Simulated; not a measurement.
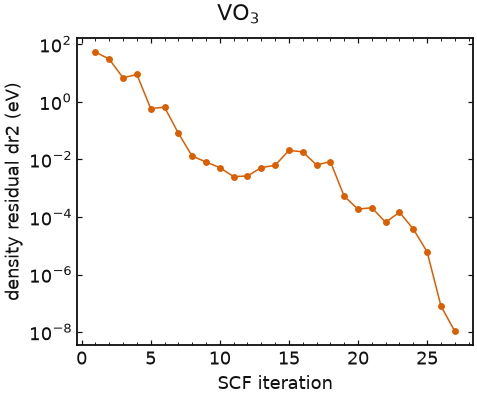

The plot shows the SCF iterations of a calculation: density residual dr2. dr2 is the charge part; the magnetisation has a residual of its own.

VO$_{3}$ (4 atoms in the cell), run with an electronic-structure code.

```
crystal:
  lattice:
    - [-1.6483997011, 1.6483997011, 2.9245089746]
    - [1.6483997011, -1.6483997011, 2.9245089746]
    - [1.6483997011, 1.6483997011, -2.9245089746]
  atoms:
    - { symbol: V, position: [0.0, 0.0, 0.0], spin: 0.69 }
    - { symbol: O, position: [0.5, 0.5, 0.0], spin: -0.62 }
    - { symbol: O, position: [0.25, 0.75, 0.5], spin: -0.62 }
    - { symbol: O, position: [0.75, 0.25, 0.5], spin: -0.62 }
basis:
  ecutwfc: 420
kpoints:
  mp_grid: { grid: [20, 20, 20] }
hamiltonian:
  xc: pbe
scf:
  occupations: { method: methfessel_paxton, width: 1.0 }
  max_iter: 60
output:
  forces: true
  eigenvalues: true
  stress: true
magnetization:
  spin_polarized: true
```

Run as:
```bash
dft run input.yaml --threads 1 --pin off --max-ram 2560MiB --backend cpu --events-out ev --progress --plain --runs-dir out
```

**Was self-consistency reached?**

Converged, in 27 iterations. The residual falls unevenly and jumps up by a factor of two or more twice on the way down. The program keeps the magnetisation out of the quasi-Newton mixer until iteration 16 and then restarts the mixer with it.

**What is the residual at the start and at the end?**

It starts near 50 and ends near 10⁻⁸ eV.

**Is anything amiss with this input?**

The input holds a fault (a smearing of electronvolts). The SCF closed all the same, which doesn't make the results meaningful for the real system.

Run time: the run behind this (4 atoms in its input) took 2.8 min of wall time on one thread of Intel Xeon Platinum 8259CL (Skylake/Cascade Lake), with a peak memory of 0.91 GiB. The host was shared, and the program was a development build.
